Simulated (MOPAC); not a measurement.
# BBrF (SMILES F[B]Br) at PM3

What is the vertical ionisation energy of BBrF at PM3? 

The calculation is run with MOPAC 23.2.5.

15 further runs of the same task are left out: 15 set aside as unsound or not needed.

## (1) Starting point

The species is BBrF (3 atoms), meant as a doublet with charge 0. As SMILES, `F[B]Br`. Geometry: optimised at PM3.

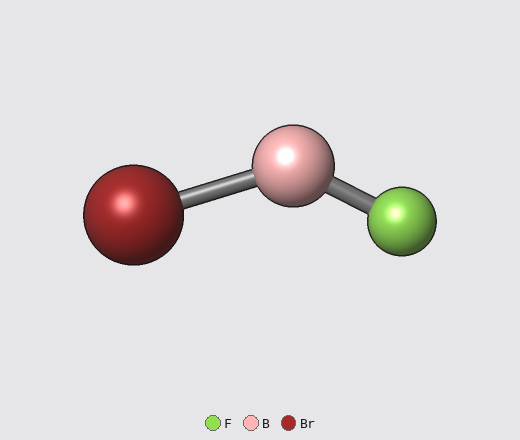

The structure, seen from a chosen angle (fluorine green, boron pink, bromine red).

## (2) Vibrational wavenumbers at PM3

Contents of job.mop:

```
THERMO UHF DOUBLET FORCE PM3 AUX(PRECISION=6) THREADS=1
BBrF

F     -0.327991 1     1.303184 1    -0.030180 1
B      0.270020 1     0.185224 1     0.176314 1
Br    -0.042678 1    -1.502645 1    -0.205834 1
```

Run with:

```bash
mopac job.mop
```

job.out, cut to the lines that bear on the results:

```text
MOPAC v23.2.5
PM3 CALCULATION RESULTS
[...]
           Empirical Formula: F B Br  =     3 atoms
      MOLECULAR POINT GROUP   :   Cs
[...]
 DIPOLE           X         Y         Z       TOTAL
 POINT-CHG.    -0.191    -0.307     0.000     0.361
 HYBRID        -0.937     0.297     0.000     0.983
 SUM           -1.129    -0.009     0.000     1.129
          GRADIENT NORM =   0.00693
[...]
          ZERO POINT ENERGY       3.674 KCAL/MOL
[...]
 FREQUENCY           288.16         B 2 -- Br3         +78.7% (172.1%)     13.7%
[...]
 FREQUENCY           634.33         B 2 -- Br3         +58.7% (102.6%)     83.6%
[...]
 FREQUENCY          1647.34         F 1 -- B 2         +68.3% ( 99.9%)     99.7%
[...]
   TEMP. (K)   PARTITION FUNCTION   H.O.F.    ENTHALPY  HEAT CAPACITY ENTROPY
                                   KCAL/MOL   CAL/MOLE    CAL/K/MOL  CAL/K/MOL
 298.00  VIB.     0.1397D+01                   363.4453     2.6989     1.8839
         ROT.     0.1725D+05                   888.2803     2.9808    22.3671
         INT.     0.2410D+05                  1251.7256     5.6798    24.2510
         TRA.     0.1111D+28                  1480.4672     4.9680    39.9921
         TOT.                      -59.753    2732.1928    10.6478    64.2430
 200.00  VIB.     0.1156D+01                   137.7128     1.8485     0.9766
         ROT.     0.9484D+04                   596.1613     2.9808    21.1784
[...]
           FORCE CONSTANT IN CARTESIAN COORDINATES (Millidynes/A)
    ATOM   CHEMICAL       X               Y               Z
   NUMBER   SYMBOL  FORCE CONSTANT  FORCE CONSTANT  FORCE CONSTANT
      1       F       10.808881        0.277034        0.003450
      2       B       11.699647        1.905057        0.014803
      3      Br        1.866547        1.554970        0.001998
[...]
 * JOB ENDED NORMALLY *
[...]
```

Wall time 0.08 s (1 thread of Arm Neoverse N1, shared host).

## (3) The singlet cation: the energy at PM3

Contents of mol.mop:

```
charge=1 disp 1scf singlet pm3 aux(precision=9) threads=1
BBrF

F     -0.327991 1     1.303184 1    -0.030180 1
B      0.270020 1     0.185224 1     0.176314 1
Br    -0.042678 1    -1.502645 1    -0.205834 1
```

Run with:

```bash
mopac mol.mop
```

mol.out, cut to the lines that bear on the results:

```text
MOPAC v23.2.5
PM3 CALCULATION RESULTS
[...]
           Empirical Formula: F B Br  =     3 atoms
      MOLECULAR POINT GROUP   :   Cs
[...]
     SCF FIELD WAS ACHIEVED
[...]
                              SUM =        174.55942 KCAL/MOL = FINAL HEAT OF FORMATION
          TOTAL ENERGY            =       -880.37339 EV
          ELECTRONIC ENERGY       =      -1461.86900 EV
          CORE-CORE REPULSION     =        581.49561 EV
          COSMO AREA              =         86.77 SQUARE ANGSTROMS
          COSMO VOLUME            =         70.13 CUBIC ANGSTROMS
          IONIZATION POTENTIAL    =         18.569770 EV
          HOMO LUMO ENERGIES (EV) =        -18.570 -9.053
          NO. OF FILLED LEVELS    =          8
          MOLECULAR WEIGHT        =        109.7124         POINT GROUP:  Cs
[...]
                             CARTESIAN COORDINATES
   1    F       -0.327991000     1.303184000    -0.030180000
   2    B        0.270020000     0.185224000     0.176314000
   3   Br       -0.042678000    -1.502645000    -0.205834000
           Empirical Formula: F B Br  =     3 atoms
      MOLECULAR POINT GROUP   :   Cs
[...]
              NET ATOMIC CHARGES AND DIPOLE CONTRIBUTIONS
  ATOM NO.   TYPE          CHARGE      No. of ELECS.   s-Pop       p-Pop
    1          F           0.157392        6.8426     1.55093     5.29168
    2          B           0.035241        2.9648     1.35446     1.61030
    3         Br           0.807366        6.1926     1.94017     4.25246
 DIPOLE           X         Y         Z       TOTAL
 POINT-CHG.    -0.073    -0.726    -0.129     0.741
 HYBRID         0.456     1.385     0.427     1.520
 SUM            0.383     0.660     0.298     0.819
[...]
 * JOB ENDED NORMALLY *
[...]
```

It took 0.04 s on 1 thread of Arm Neoverse N1, shared host.

## (4) Summary of results

At PM3:

```
                                          quantity           value
                     run 2, PM3: heat of formation  -59.8 kcal/mol
            run 2, PM3: lowest harmonic wavenumber        288 cm⁻¹
           run 2, PM3: highest harmonic wavenumber       1647 cm⁻¹
                     run 2, PM3: zero-point energy     15.4 kJ/mol
                      singlet cation: total energy    -32.35313 Eh
                       singlet cation: HOMO energy       -18.57 eV
                       singlet cation: LUMO energy        -9.05 eV
                     singlet cation: HOMO–LUMO gap         9.52 eV
                 singlet cation: heat of formation  174.6 kcal/mol
vertical ionisation energy (to the singlet cation)       10.161 eV
```

In words: Removing an electron at fixed nuclei costs 10.16 eV (234 kcal/mol). Only the singlet of the ionised species was computed; a triplet could lie lower. All 3 modes (run 2, PM3) are real, so the shape is a minimum at this level.
